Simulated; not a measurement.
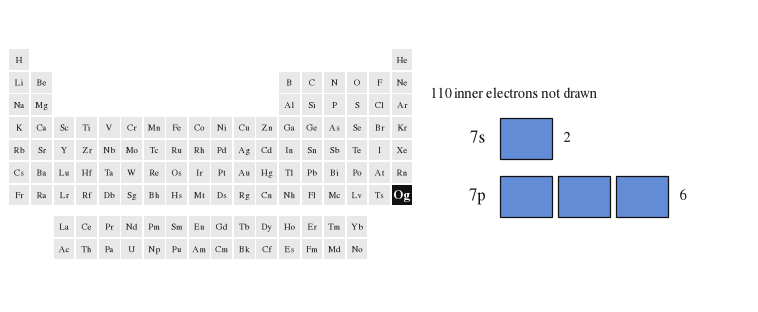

*Left, the place of oganesson in the periodic table; right, the outer shells as the input fills them: a box for each of the 2l + 1 orbitals, shaded by the share of the shell that is filled, with the electron count at the right.*

Atomic calculation, with input and output: Og

- system: the neutral oganesson atom in the configuration [Rn] 5f14 6d10 7s2 7p6.
- method: scalar-relativistic Kohn-Sham, PBEsol, spin-unpolarised, spherical densities, point nucleus (the in-house radial solver)

### The input
```
Z 118
configuration [Rn] 5f14 6d10 7s2 7p6
relativity scalar-relativistic
functional pbe_sol,pbe_sol
spin unpolarised
nucleus point
c 137.035999084
threshold 1e-13
max_iterations 95
```

Energies in input and log are in hartree, lengths in bohr.

The run was one of a batch that the task file lists, launched with:
```bash
python <driver script> task.json out
```

### Output
```
1s      1   2.0000       -8304.93905344
2s      1   2.0000       -1742.06626933
2p      1   6.0000       -1231.69087665
3s      1   2.0000        -472.78303386
3p      1   6.0000        -338.13385870
3d      1  10.0000        -269.57965828
4s      1   2.0000        -139.25287428
4p      1   6.0000         -95.99928169
4d      1  10.0000         -69.99879057
4f      1  14.0000         -46.96823847
5s      1   2.0000         -38.60684923
5p      1   6.0000         -24.04920397
5d      1  10.0000         -14.36924264
5f      1  14.0000          -5.67546219
6s      1   2.0000          -8.32646657
6p      1   6.0000          -4.10743241
6d      1  10.0000          -1.32152797
7s      1   2.0000          -1.05374965
7p      1   6.0000          -0.26189604
Etot -54480.52733715911
Ekin 79150.20116049238
Encl -151729.72207797779
Eh 18848.382179066437
Exc -749.3885987401402
err 1.0658367988272924e-12
it 22
```

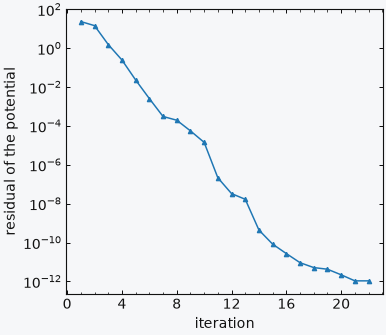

*Convergence: residual of the potential against the iteration.*

The residual falls almost steadily, with no more than small rises or pauses. It goes from 24 to 1.1×10⁻¹² in 22 steps.

### Outcome

| quantity | value |
| --- | --- |
| outcome | converged |
| total energy | −54480.5273 hartree |
| kinetic energy | 79150.2012 hartree |
| electron–nucleus energy | −151729.7221 hartree |
| Hartree energy | 18848.3822 hartree |
| exchange–correlation energy | −749.388599 hartree |
| radius at density 0.001 e/bohr³ | 4.77 bohr |
| SCF iterations | 22 |
| hardware | 1 thread of Arm Neoverse N1, 77 GiB of memory available, shared host |

### What is odd here

A numerical setting was moved from its usual value: convergence threshold tolx = 1e-13. The program ran to the end, and its total energy equals that of the same run with the usual input (−54480.52734 hartree) within 10⁻⁵ hartree, so the oddity leaves no trace in it.

Run times: of two timed runs behind this, the shorter took 0.3 s of wall time and the longer 0.37 s, on one thread of Arm Neoverse N1. The machines were shared with other jobs, which can slow a run.
